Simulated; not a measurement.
Single-point calculation, with input and output: Cs₈Sb₂Ca₆F₂₄ (part 2 of 2)

Continued. System: Cs₈Sb₂Ca₆F₂₄ (defect cell, 40 atoms in the cell). Method: DFT, HSE06, PAW, plane waves; cutoff 420 eV, 1×1×1 k-mesh, Fermi–Dirac smearing of 0.01 eV.

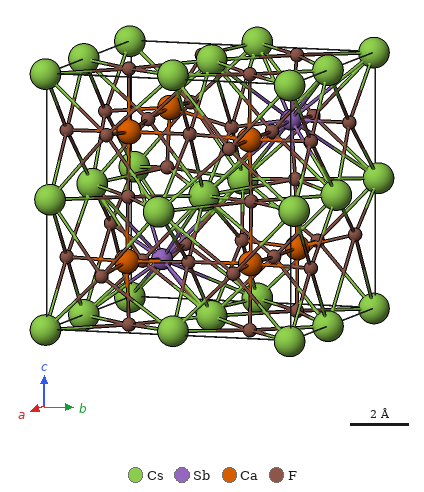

Figure 1. The structure (ball-and-stick view of the cell of the calculation, seen slightly off an axis).

**What the program printed, continued**
```
SCF iter   1: F=—  HF=-88741.776770 eV  |F-HF|=—  |Δ(HF+E_count)|=         —  Δρ=8.65e-3  dr2=6.92e-1  ethr=3.20e-7  ⟨swp⟩=16.0  Hψ=1359  notcnv=0
preconditioner: auto → none  [insulator: Δε(μ)=2.614 eV  Ē_g=13.014 eV  σ=0.010 eV  W_gap=1.00  n_scr=170 (ndim 8)  ℏωp=19.4 eV  f_vac=0.028  D(μ)=0.00/eV (n_scr^D=0)]
SCF iter   2: F=—  HF=-88741.582975 eV  |F-HF|=—  |Δ(HF+E_count)|=   1.94e-1  Δρ=6.46e-3  dr2=1.08e-1  ethr=3.20e-7  ⟨swp⟩=10.0  Hψ=1066  notcnv=0
SCF iter   3: F=—  HF=-88741.655071 eV  |F-HF|=—  |Δ(HF+E_count)|=   7.21e-2  Δρ=2.32e-3  dr2=2.33e-2  ethr=3.20e-7  ⟨swp⟩=8.0  Hψ=939  notcnv=0
SCF iter   4: F=—  HF=-88741.646790 eV  |F-HF|=—  |Δ(HF+E_count)|=   8.28e-3  Δρ=9.94e-4  dr2=4.44e-3  ethr=3.20e-7  ⟨swp⟩=5.0  Hψ=688  notcnv=0
SCF iter   5: F=—  HF=-88741.645423 eV  |F-HF|=—  |Δ(HF+E_count)|=   1.37e-3  Δρ=7.75e-5  dr2=7.67e-4  ethr=3.20e-7  ⟨swp⟩=4.0  Hψ=568  notcnv=0
SCF iter   6: F=—  HF=-88741.652235 eV  |F-HF|=—  |Δ(HF+E_count)|=   6.81e-3  Δρ=6.86e-4  dr2=2.28e-3  ethr=1.10e-8  ⟨swp⟩=7.0  Hψ=897  notcnv=0
SCF iter   7: F=-88741.651485 eV  HF=-88741.651494 eV  |F-HF|=9.89e-6  |Δ(HF+E_count)|=   7.41e-4  Δρ=3.69e-5  dr2=2.09e-5  ethr=1.10e-8  ⟨swp⟩=5.0  Hψ=715  notcnv=0
SCF 2 stopped early in 7 iterations: F = -88741.651485 eV  dr2 = 2.09e-5
  Residual-converged pass: ⟨swp⟩=3.0  Hψ=530  notcnv=0  max |occ|·‖R‖ = 6.5e-6 eV (tolerance 6.7e-6 eV)  dr2=2.09e-5  dr2_onsite=5.51e-7  max |Δocc| = 0.0e0
hybrid outer 1: dexx = +1.170e-1 eV, tail = 2.69e-4 eV
SCF iter   1: F=—  HF=-88741.650932 eV  |F-HF|=—  |Δ(HF+E_count)|=         —  Δρ=8.64e-5  dr2=3.42e-5  ethr=4.08e-7  ⟨swp⟩=10.0  Hψ=635  notcnv=0
preconditioner: auto → none  [insulator: Δε(μ)=2.614 eV  Ē_g=12.844 eV  σ=0.010 eV  W_gap=1.00  n_scr=170 (ndim 8)  ℏωp=19.4 eV  f_vac=0.035  D(μ)=0.00/eV (n_scr^D=0)]
SCF iter   2: F=—  HF=-88741.650922 eV  |F-HF|=—  |Δ(HF+E_count)|=   9.82e-6  Δρ=1.78e-5  dr2=9.77e-7  ethr=9.83e-9  ⟨swp⟩=4.0  Hψ=467  notcnv=0
SCF iter   3: F=—  HF=-88741.650926 eV  |F-HF|=—  |Δ(HF+E_count)|=   3.84e-6  Δρ=1.36e-5  dr2=7.91e-7  ethr=1.82e-10  ⟨swp⟩=8.0  Hψ=761  notcnv=0
SCF iter   4: F=—  HF=-88741.650926 eV  |F-HF|=—  |Δ(HF+E_count)|=   2.10e-7  Δρ=2.61e-6  dr2=5.35e-8  ethr=1.82e-10  ⟨swp⟩=4.0  Hψ=466  notcnv=0
SCF iter   5: F=-88741.650926 eV  HF=-88741.650926 eV  |F-HF|=8.00e-10  |Δ(HF+E_count)|=   1.12e-8  Δρ=6.71e-7  dr2=5.23e-9  ethr=1.19e-11  ⟨swp⟩=4.0  Hψ=449  notcnv=0
SCF 3 converged in 5 iterations: F = -88741.650926 eV  dr2 = 5.23e-9
  Residual-converged pass: ⟨swp⟩=3.0  Hψ=412  notcnv=0  max |occ|·‖R‖ = 1.8e-6 eV (tolerance 2.0e-6 eV)  dr2=5.27e-9  dr2_onsite=1.60e-10  max |Δocc| = 0.0e0
hybrid outer 2: dexx = +3.866e-6 eV, tail = 6.37e-8 eV, Δε = 6.56e-3 eV (about 1.21e-4 eV left of the loop's levels), ΔF = 1.20e-2 eV/Å (tail 1.06e-3)
SCF iter   1: F=—  HF=-88741.650926 eV  |F-HF|=—  |Δ(HF+E_count)|=         —  Δρ=1.91e-6  dr2=1.03e-8  ethr=9.65e-11  ⟨swp⟩=13.0  Hψ=708  notcnv=0
preconditioner: auto → none  [insulator: Δε(μ)=2.613 eV  Ē_g=12.843 eV  σ=0.010 eV  W_gap=1.00  n_scr=170 (ndim 8)  ℏωp=19.4 eV  f_vac=0.035  D(μ)=0.00/eV (n_scr^D=0)]
SCF iter   2: F=-88741.650926 eV  HF=-88741.650926 eV  |F-HF|=2.91e-10  |Δ(HF+E_count)|=   2.30e-9  Δρ=4.11e-7  dr2=6.88e-10  ethr=3.70e-12 (applied; sched 3.03e-12)  ⟨swp⟩=4.0  Hψ=458  notcnv=0
SCF 4 converged in 2 iterations: F = -88741.650926 eV  dr2 = 6.88e-10
  Residual-converged pass: ⟨swp⟩=2.0  Hψ=370  notcnv=0  max |occ|·‖R‖ = 1.7e-6 eV (tolerance 2.1e-6 eV)  dr2=7.07e-10  dr2_onsite=5.67e-11  max |Δocc| = 0.0e0
hybrid outer 3: dexx = +1.473e-9 eV, tail = 1.49e-9 eV, Δε = 6.63e-5 eV (about 1.37e-5 eV left of the loop's levels), ΔF = 1.31e-4 eV/Å (tail 1.02e-4)
NSCF: frozen V_eff on 1 k-points
hybrid SCF converged: 3 outer / 14 inner (+5 warm-up), last move |dexx| = 1.47e-9 eV, tail = 1.49e-9 eV
Stability not checked: this state was not tested for a lower state beside it, because the functional holds exact exchange (a hybrid, or Hartree-Fock), whose exchange loop this test does not read (fock_operator; see scf.lower_state_search)
Free energy (F): -88741.650926 eV
Harris-Foulkes:  -88741.650926 eV  (|F-HF|=2.91e-10)
Internal energy: -88741.650926 eV  (E = F + TS)
E sigma→0 (E₀):  -88741.650926 eV
Fermi energy:    8.749624 eV
--- Per-component energies (eV) ---
  E_band       = -2687.530027
  E_kinetic    = 8269.837324
  E_local      = -25092.356873  (includes V_loc(G=0)·N_el)
  E_nonlocal   = 3070.536184
  E_hartree    = 9810.981589
  E_xc         = -3557.166576
  E_vxc        = -3763.329837  (∫ρ·V_xc dr)
  E_exx        = -1026.022820  (= α·E_x^exact, valence–valence)
  E_paw        = -59561.141769  (= ΣΔE_a)
  E_vpaw       = -2742.182162  (= ΣTr[D̂ρ^β])
  E_aug_tail   = 0.049295  (compensation charges beyond the density's cutoff)
  E_ewald      = -20653.517394
  E_core_change = -2.849886  (= ΣΔE_core)
  E_smearing   = -0.000000  (= −TS)
  E_closure    = 0.000001  (closes the sum)
  Σ components = -88741.650926   (vs F -88741.650926, Δ=-2.91e-11)
--- Forces (eV/Å), atoms counted from 1 ---
  atom   1  Cs     0.03429301    -0.01008928    -0.00399668
  atom   2  Cs    -0.01542727    -0.01300532    -0.00568096
  atom   3  Cs     0.00932656     0.01130678    -0.01105343
  atom   4  Cs    -0.04842843     0.03326035    -0.00268986
  atom   5  Cs    -0.01912716    -0.00380262     0.00246946
  atom   6  Cs     0.01313957    -0.01216594    -0.00684937
  atom   7  Cs    -0.01420123     0.00586962    -0.00945134
  atom   8  Cs     0.05295307     0.02495769    -0.00253187
  atom   9  Sb    -0.01662603    -0.04333824     0.04644528
  atom  10  Sb     0.05107543     0.00446268    -0.24018593
  atom  11  Ca     0.00174937     0.01228617     0.00792510
  atom  12  Ca    -0.00532676     0.02415766     0.02990698
  atom  13  Ca     0.00573766     0.01680405     0.03433786
  atom  14  Ca    -0.00291692    -0.00528287    -0.03617636
  atom  15  Ca    -0.00010952    -0.02339573     0.00961699
  atom  16  Ca    -0.00469894     0.00245192    -0.01164352
  atom  17  F      0.00242709    -0.02737806     0.03372138
  atom  18  F      0.00380000    -0.04215119    -0.02361466
  atom  19  F      0.00125460     0.04916696     0.02223427
  atom  20  F     -0.00293501    -0.04500362     0.25901540
  atom  21  F     -0.00180027    -0.00198055    -0.01302343
  atom  22  F     -0.00065312     0.01592134     0.00900011
  atom  23  F     -0.00126806     0.01127788    -0.00335093
  atom  24  F     -0.00322401    -0.02222090    -0.00441554
  atom  25  F      0.03297930    -0.00660071    -0.00027806
  atom  26  F      0.01701214     0.00864600     0.01223100
  atom  27  F     -0.00037074    -0.00164883     0.01301733
  atom  28  F      0.08834768    -0.00264223    -0.02248495
  atom  29  F     -0.02757271    -0.00684258    -0.00225863
  atom  30  F     -0.01585267     0.01087979     0.01828760
  atom  31  F      0.00643399    -0.00080408     0.01543252
  atom  32  F     -0.15282323    -0.00616245    -0.01391376
  atom  33  F      0.00497061     0.05781635    -0.08196377
  atom  34  F     -0.00082017    -0.13976711     0.01610725
  atom  35  F      0.00676495     0.00092121    -0.02433251
  atom  36  F      0.00582253     0.13439797    -0.01342879
  atom  37  F      0.00187578    -0.00865982     0.00219560
  atom  38  F     -0.00322231     0.00086943     0.00544866
  atom  39  F     -0.00284947     0.00506792     0.02258304
  atom  40  F      0.00041517    -0.00759980    -0.02645732
  max |Σ_I F_I| component: 1.94e-4 eV/Å
--- Band table (eV) ---
  k-point 0: bands = ["-36.4186", "-36.1710", "-36.1257", "-36.1086", "-35.9707", "-35.8157", "-26.5112", "-26.4971", "-26.4052", "-26.3992", "-26.3772", "-24.2310", "-24.1601", "-23.6840", "-23.6625", "-23.5324", "-20.7834", "-20.4681", "-20.2599", "-20.1580", "-19.8837", "-19.8261", "-19.7330", "-19.7033", "-19.6292", "-19.6149", "-19.5845", "-19.5700", "-19.5531", "-19.4678", "-19.3801", "-19.3689", "-19.3513", "-19.3066", "-19.2934", "-19.2630", "-19.0997", "-19.0847", "-18.4321", "-18.2191",
      "-16.1729", "-16.1511", "-16.1323", "-16.1105", "-16.0885", "-16.0654", "-16.0533", "-16.0472", "-15.8974", "-15.8767", "-15.8653", "-15.7362", "-15.7287", "-15.6331", "-15.5688", "-15.5321", "-15.4963", "-15.3370", "-15.3086", "-15.2976", "-15.2576", "-15.2508", "-15.1580", "-15.0573", "-15.0482", "-14.8908", "-5.2478", "-3.4497", "-2.8320", "-2.7682", "-2.6806", "-2.6543", "-2.6246", "-2.5849", "-2.5384", "-2.5047", "-2.4681", "-2.4154", "-2.3587", "-2.3247",
      "-2.2826", "-2.2515", "-2.2270", "-2.2139", "-2.1642", "-2.1239", "-2.1024", "-2.0309", "-2.0142", "-1.9778", "-1.9548", "-1.8452", "-1.6289", "-1.5357", "-1.4139", "-0.5476", "-0.5250", "-0.3829", "-0.2959", "-0.1933", "-0.1751", "-0.1436", "-0.0788", "0.0254", "0.0686", "0.1074", "0.1143", "0.1797", "0.2318", "0.2481", "0.2593", "0.3047", "0.3315", "0.3679", "0.4215", "0.4466", "0.5101", "0.5429", "0.5670", "0.6081",
      "0.6396", "0.6960", "0.7057", "0.7226", "0.7360", "0.7420", "0.7812", "0.8019", "0.8256", "0.8685", "0.9034", "0.9187", "0.9423", "0.9573", "0.9708", "1.0112", "1.0385", "1.0475", "1.0574", "1.0965", "1.1166", "1.1268", "1.1738", "1.1790", "1.2015", "1.2316", "1.2525", "1.2988", "1.3273", "1.3599", "1.3719", "1.4101", "1.4388", "1.4654", "1.4841", "1.5777", "1.8826", "2.0819", "2.2039", "2.2351",
      "2.3358", "2.3584", "3.3733", "3.9340", "7.4431", "10.0562", "10.1648", "10.3487", "10.7184", "10.9218", "11.9622", "12.2769", "12.3646", "12.5267", "12.6129", "12.6684", "12.7376", "12.7573", "12.8209", "12.8366", "12.8975", "12.9269", "12.9551", "12.9697", "13.0225", "13.1022", "13.1363", "13.1641", "13.1925", "13.2714", "13.2908", "13.3337", "13.3912", "13.4604", "13.4913", "13.5713", "13.6017", "13.6799", "13.7345", "13.7541",
      "13.8630", "13.9158", "13.9981", "14.0622", "14.1376"]
--- Löwdin populations: 40 sites ---
  site symbol       q [e]
     0     Cs      8.1256
     1     Cs      8.1104
     2     Cs      8.1082
     3     Cs      8.1153
     4     Cs      8.1290
     5     Cs      8.1124
     6     Cs      8.1089
     7     Cs      8.1181
     8     Sb     14.3788
     9     Sb     13.1784
    10     Ca      8.2490
    11     Ca      8.2333
    12     Ca      8.2430
    13     Ca      8.2412
    14     Ca      8.2403
    15     Ca      8.2361
    16      F      7.7077
    17      F      7.7977
    18      F      7.7123
    19      F      7.6330
    20      F      7.7988
    21      F      7.8016
    22      F      7.8032
    23      F      7.7986
    24      F      7.7055
    25      F      7.7999
    26      F      7.8000
    27      F      7.6908
    28      F      7.7122
    29      F      7.7997
    30      F      7.7999
    31      F      7.6706
    32      F      7.6930
    33      F      7.6617
    34      F      7.7940
    35      F      7.6728
    36      F      7.7989
    37      F      7.8019
    38      F      7.8013
    39      F      7.7999
  spilling = 0.006112 (of n_electrons = 330.000000)
```

**Key numbers**

```csv
quantity,value
outcome,converged
electrons treated,330
free energy,−88741.6509 eV
Fermi energy,8.750 eV
largest force (length of the vector),0.263 eV/Å
hardware,"8 threads of AMD EPYC, 14 GiB of memory available, shared host"
wall time,48 s (CPU time 5.9 min)
peak memory,3.2 GiB
```

The k-point mesh may be coarse for a cell of this size, so the results may not be converged.
